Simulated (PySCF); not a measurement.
C$_{7}$H$_{18}$AlN (AlMe2(dmp))

Input file:

```
{"job": {"kind": "nmr", "xc": "PBE0", "basis": {"default": "pcSseg-1", "Al": "pcSseg-2"}}, "charge": 0, "multiplicity": 1}
Al     0.772521     0.754233     0.498874
C      0.490574     0.694520     2.462754
H     -0.572537     0.725542     2.760546
H      0.961920     1.577501     2.930879
H      0.945393    -0.187048     2.947405
C      2.610795     0.342409    -0.119019
H      2.751279     0.398749    -1.211711
H      2.947265    -0.659223     0.205326
H      3.327466     1.055596     0.325622
C     -0.415058     2.028583    -0.500098
C     -1.465309     1.184307    -1.236543
C     -1.703601    -0.132475    -0.506330
N     -0.425124    -0.827832    -0.235791
C     -0.605146    -1.909165     0.732327
C      0.159253    -1.357903    -1.470082
H     -0.915038     2.682943     0.236639
H      0.099808     2.704577    -1.201594
H     -1.138340     0.971694    -2.268630
H     -2.442016     1.688717    -1.344100
H     -2.162898     0.073622     0.474370
H     -2.386953    -0.809560    -1.054353
H      0.367030    -2.370397     0.956292
H     -1.284567    -2.686746     0.338217
H     -1.019178    -1.507247     1.665703
H      0.356231    -0.544502    -2.179129
H     -0.521598    -2.089253    -1.942743
H      1.115278    -1.847253    -1.244421
```

Run with:

```sh
OMP_NUM_THREADS=1 python probes_run.py task.json out
```

Geometry: PBE0-D3(BJ)/def2-SVP.

Method: PBE0/pcSseg-1 Al:pcSseg-2, SCF density, gas phase, non-relativistic (PySCF 2.14.0).

What will maps of the electron density and electron localisation function show?

C–C (1.54 Å): ρ at the midpoint is about 1.6 e/Å³; the ELF peaks at about 0.95 between the atoms; localised, covalent bonding.
C–H (1.10 Å): ρ is about 1.8 e/Å³ halfway; the ELF climbs to about 1 towards the hydrogen, as it does in any bond to H: a covalent bond by its length.

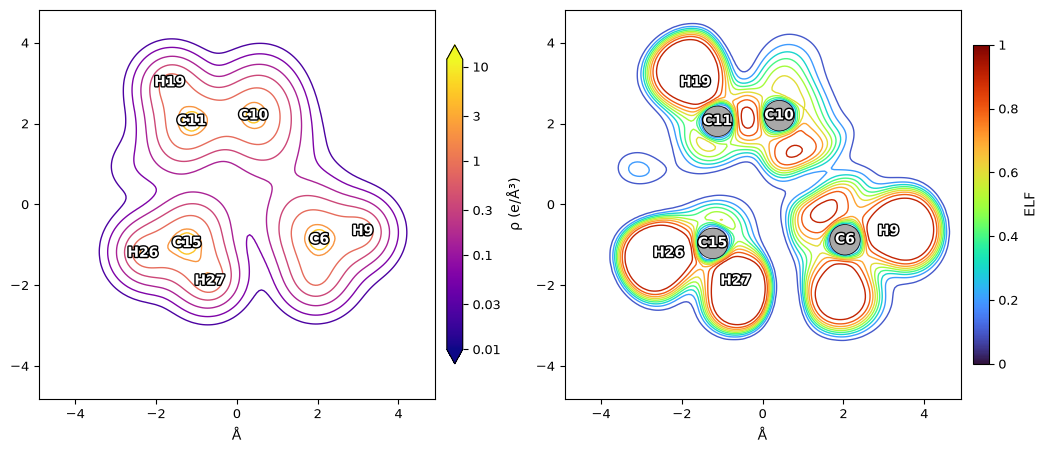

Computed electron density and electron localisation function on the plane of atoms H26, C15 and H27, in this order. Grey discs cover the atomic cores in the ELF map. 

Time and hardware: the PBE0/pcSseg-1 Al:pcSseg-2 NMR shielding run behind this (27 atoms in its input) took 88 s of wall time on one thread of Arm Neoverse V1, with a peak memory of 1.3 GiB. The host was shared, so the time is rough.
